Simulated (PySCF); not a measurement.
## Electronic structure of C$_{9}$H$_{22}$S$_{2}$Si (SMILES CCCCS[SiH](C)SCCCC) in real space

```yaml
atoms:
  - { symbol: C, position_ang: [4.9026, -1.0773, -1.6327] }
  - { symbol: C, position_ang: [4.3128, -0.8274, -0.2549] }
  - { symbol: C, position_ang: [3.8475, 0.6072, -0.0546] }
  - { symbol: C, position_ang: [3.2180, 0.8831, 1.3018] }
  - { symbol: S, position_ang: [1.7391, -0.1307, 1.6916] }
  - { symbol: Si, position_ang: [0.3525, 0.5754, 0.2190] }
  - { symbol: C, position_ang: [0.4226, 2.4393, 0.0360] }
  - { symbol: S, position_ang: [-1.5170, -0.1208, 0.9896] }
  - { symbol: C, position_ang: [-2.5434, 0.0031, -0.5310] }
  - { symbol: C, position_ang: [-3.7802, -0.8729, -0.4164] }
  - { symbol: C, position_ang: [-4.7327, -0.4779, 0.7038] }
  - { symbol: C, position_ang: [-5.9618, -1.3686, 0.7783] }
  - { symbol: H, position_ang: [5.2310, -2.1215, -1.7472] }
  - { symbol: H, position_ang: [5.7756, -0.4321, -1.8238] }
  - { symbol: H, position_ang: [4.1635, -0.8749, -2.4248] }
  - { symbol: H, position_ang: [3.4583, -1.5018, -0.0797] }
  - { symbol: H, position_ang: [5.0560, -1.0756, 0.5237] }
  - { symbol: H, position_ang: [4.7026, 1.2970, -0.1771] }
  - { symbol: H, position_ang: [3.1342, 0.8757, -0.8560] }
  - { symbol: H, position_ang: [2.9597, 1.9469, 1.4125] }
  - { symbol: H, position_ang: [3.9244, 0.6412, 2.1118] }
  - { symbol: H, position_ang: [0.5544, -0.0510, -1.1284] }
  - { symbol: H, position_ang: [1.3766, 2.7760, -0.3991] }
  - { symbol: H, position_ang: [-0.3877, 2.7747, -0.6305] }
  - { symbol: H, position_ang: [0.2871, 2.9213, 1.0159] }
  - { symbol: H, position_ang: [-1.9347, -0.3089, -1.3936] }
  - { symbol: H, position_ang: [-2.8301, 1.0567, -0.6806] }
  - { symbol: H, position_ang: [-4.3130, -0.8296, -1.3836] }
  - { symbol: H, position_ang: [-3.4646, -1.9224, -0.2835] }
  - { symbol: H, position_ang: [-4.1925, -0.5068, 1.6655] }
  - { symbol: H, position_ang: [-5.0385, 0.5742, 0.5633] }
  - { symbol: H, position_ang: [-6.5388, -1.3374, -0.1602] }
  - { symbol: H, position_ang: [-6.6349, -1.0619, 1.5930] }
  - { symbol: H, position_ang: [-5.6817, -2.4192, 0.9571] }
```

Geometry: PBE0-D3(BJ)/def2-SVP.

The calculation used PySCF 2.14.0, PBE0/pcSseg-1, SCF density, gas phase, non-relativistic.

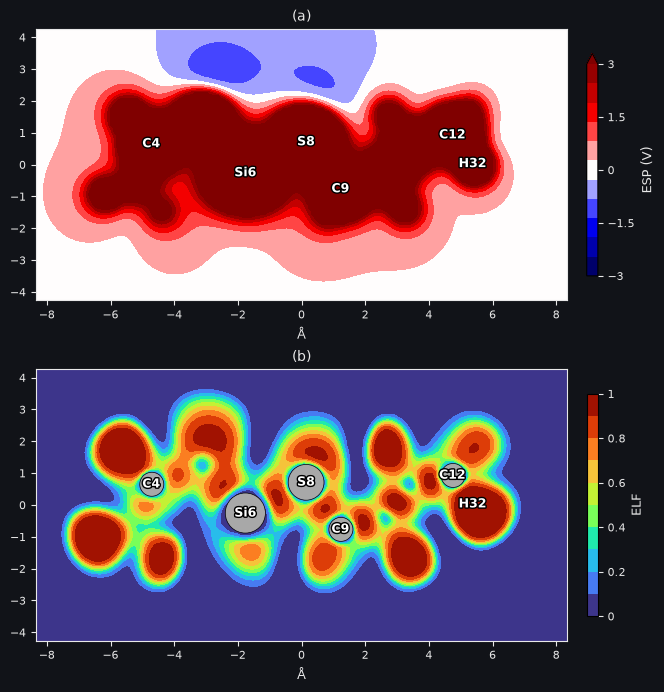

Figure 1. (a) molecular electrostatic potential; (b) ELF on the plane of atoms Si6, S8 and C9. Grey discs cover the atomic cores in the ELF map.

What do the fields say about this system?

Atoms in the plane: C, Si, S and H.
C–S (1.84 Å): the ELF peaks at about 0.90 between the atoms (localised, covalent bonding).
Si–S (2.14 Å): the ELF peaks at about 0.95 between the atoms: localised, covalent bonding.
C–H (1.10 Å): the ELF climbs to about 1 towards the hydrogen, as it does in any bond to H: a covalent bond by its length.
The ELF also peaks beside S8 and S5, away from the bonds: lone-pair regions.
In this plane, outside the dense part of the molecule, the potential is most negative (−1.2 V) near S5, which lies off the plane.

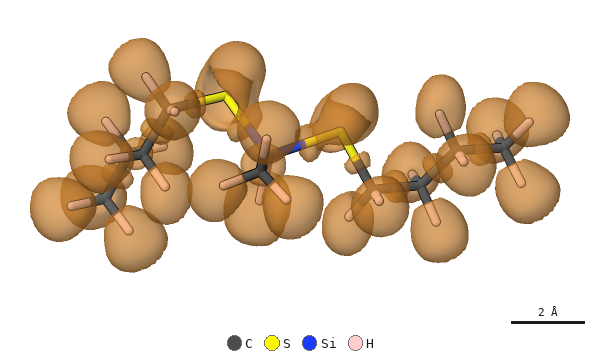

Figure 2. Isosurface of the electron localisation function at 0.8 (orange), seen from one side. Only the valence region is drawn (cores and ρ < 0.01 e/Å³ removed).

Identify the bonds, lone pairs and shells in this picture.

At this value the surface marks out six regions between bonded C–C atoms (shared pairs), two regions between bonded C–S atoms (shared pairs), one region between bonded C–Si atoms (shared pairs), 22 regions around hydrogen nuclei and two regions on S in which the atom's valence shell and bonds are merged. Along the contacts the grid gives the following. C–C (1.52 Å): the ELF peaks at about 0.95 between the atoms; localised, covalent bonding. C–S (1.83 Å): the ELF peaks at about 0.90 between the atoms (localised, covalent bonding).

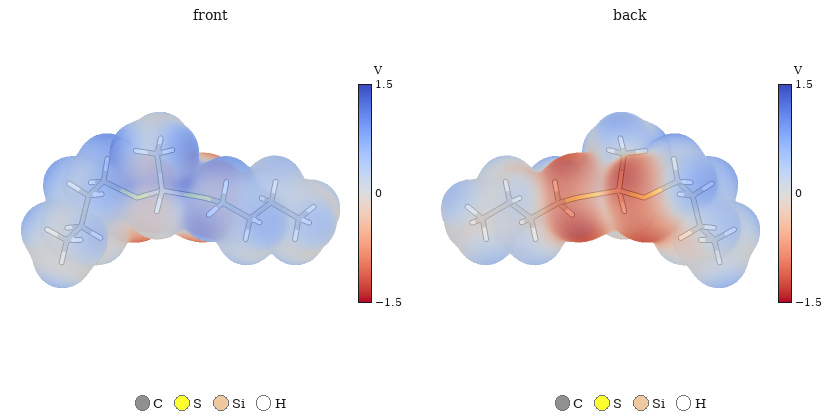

Figure 3. The electrostatic potential painted on the density surface at 0.002 e/bohr³, seen from the front and from behind; red is negative and blue positive.

Describe the electrostatic potential map.

The most negative region (about −1.2 V, or −28 kcal/mol for a unit charge) lies over S5 and S8, the most positive (about +1.0 V, or +23 kcal/mol for a unit charge) over Si6, H23 and H24.

Time and hardware: the PBE0/pcSseg-1 NMR shielding run behind this (34 atoms in its input) took 1.8 min of wall time on 2 threads of Intel Xeon Platinum 8581C, with a peak memory of 2.5 GiB. The host was shared with other jobs, which can slow a run.
